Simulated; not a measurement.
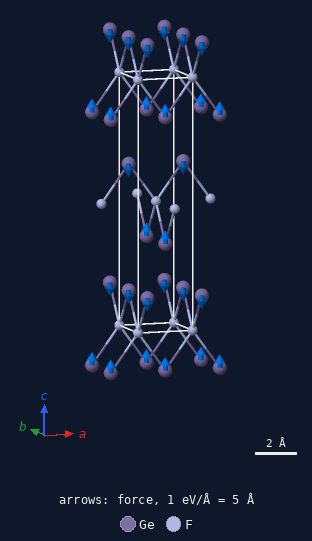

Starting geometry of crystalline Ge2F (a generated structure, set up in P4_2/nmc) with the computed forces as blue arrows. The picture is a ball-and-stick view of the cell of the calculation, seen slightly off an axis.

These are results of an electronic-structure code, DFT PBE, scalar-relativistic, plane waves, PAW, not measurements.

The input:
```yaml
crystal:
  lattice:
    - [2.8306350853, 0.0, 0.0]
    - [0.0, 2.8306350853, 0.0]
    - [0.0, 0.0, 12.5583130404]
  atoms:
    - { symbol: Ge, position: [0.0, 0.5, 0.153037427] }
    - { symbol: Ge, position: [0.0, 0.5, 0.653037427] }
    - { symbol: Ge, position: [0.5, 0.0, 0.346962573] }
    - { symbol: Ge, position: [0.5, 0.0, 0.846962573] }
    - { symbol: F, position: [0.0, 0.0, 0.0] }
    - { symbol: F, position: [0.5, 0.5, 0.5] }
basis:
  ecutwfc: 420
kpoints:
  mp_grid: { grid: [14, 14, 4] }
hamiltonian:
  xc: pbe
scf:
  occupations: { method: gaussian, width: 0.1 }
output:
  forces: true
  stress: true
  eigenvalues: true
  write_density: true
  write_potential: true
  elf: true
  volumetric_format: npy
relax:
  adjacent_minimum: "off"
  f_tol: 0.01
  max_steps: 80
  cell: { stress_tol: 0.05 }
```

Command:
```bash
dft run input.yaml --threads 1 --pin off --max-ram 2560MiB --backend cpu --events-out ev --progress --plain --runs-dir out
```

What follows when this structure is relaxed?

Answer. It isn't relaxed: the largest force vector, on Ge atoms, is 0.13 eV/Å. The atoms end up moving mostly along the starting forces (cosine between the two patterns 1.00). After 5 accepted moves (8 points after the start) the energy has fallen by 4.1 meV per atom. Largest force component: 0.13 eV/Å at the start, under 0.0001 eV/Å at the end. The pressure goes from −0.07 to 0.00 GPa. The line search rejected the trial step at point 1 of the run, counted from 0. The SCF was repeated twice at an unchanged geometry on a basis and grid sized afresh for the cell, which shifted the energy by 0.1 meV per atom at most. The largest moves relative to the cell, 0.033 Å, are those of Ge1, Ge2, Ge3 and Ge4. Ge4 goes along +c. F stays in place. The drawn cell changes as follows: a = b 2.831 → 2.792 Å (−1.4 %), c 12.558 → 12.830 Å (+2.2 %); the volume changes by −0.6 %. Among the contacts that change: Ge1–F5 2.387 → 2.382 Å. The space group stays P4_2/nmc (No. 137). Cost: 2.3 min on 1 thread of Intel(R) Xeon(R) 6975P-C (Granite Rapids), with other jobs on the host, peak memory 0.65 GiB.
